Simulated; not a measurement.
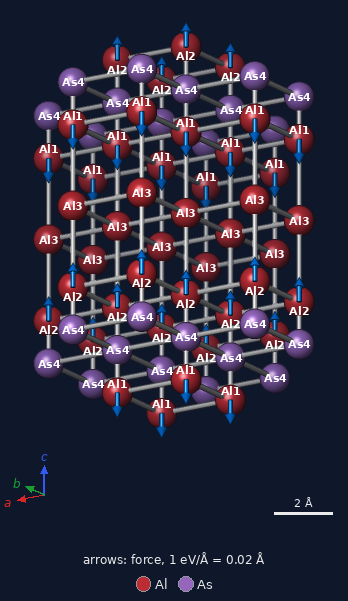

Starting geometry of crystalline Al3As (a generated structure, set up in P4/mmm) (coarse preliminary run) with the computed forces as blue arrows. Style: ball-and-stick. Shown: the cell of the calculation, from a free direction.

Method: DFT PBE, scalar-relativistic, plane waves, PAW. (plane-wave cutoff 420 eV; k-point mesh 6 × 6 × 2; occupations gaussian; smearing width 0.1 eV; no spin polarisation; cell and atoms relaxed; force threshold 0.04 eV/Å; at most 70 steps)

Question: Is this structure relaxed? If not, where do the atoms go?

Answer: It isn't relaxed: the largest force vector, on Al atoms, is 45.18 eV/Å. The atoms end up moving mostly along the starting forces (cosine between the two patterns 1.00). The largest moves relative to the cell, 0.84 Å, are those of Al1 and Al2. Al1 goes along −c. As stays in place. The drawn cell changes as follows: a = b 2.822 → 2.744 Å (−2.7 %), c 8.943 → 10.715 Å (+19.8 %); the volume changes by +13.3 %. Among the contacts that change: Al1–As4 1.538 → 2.684 Å, Al1–Al3 2.933 → 2.674 Å, As4–As4 2.822 → 2.744 Å, Al1–Al1 2.822 → 2.744 Å. The space group stays P4/mmm (No. 123). The energy falls by 5894 meV per atom in 8 accepted moves (10 points after the start). Largest force component: 45 eV/Å at the start, 0.0083 eV/Å at the end. The pressure goes from 106.55 to 0.08 GPa. At 2 points the geometry stayed and the basis and grid were re-selected for the new cell (energy shift of 6.0 meV per atom at most each time). Cost: 17 s on 1 thread of Arm Neoverse V2, on a shared host, peak memory 0.33 GiB.

Limits of the set-up: the k-point mesh may be coarse for a cell with partly filled bands.
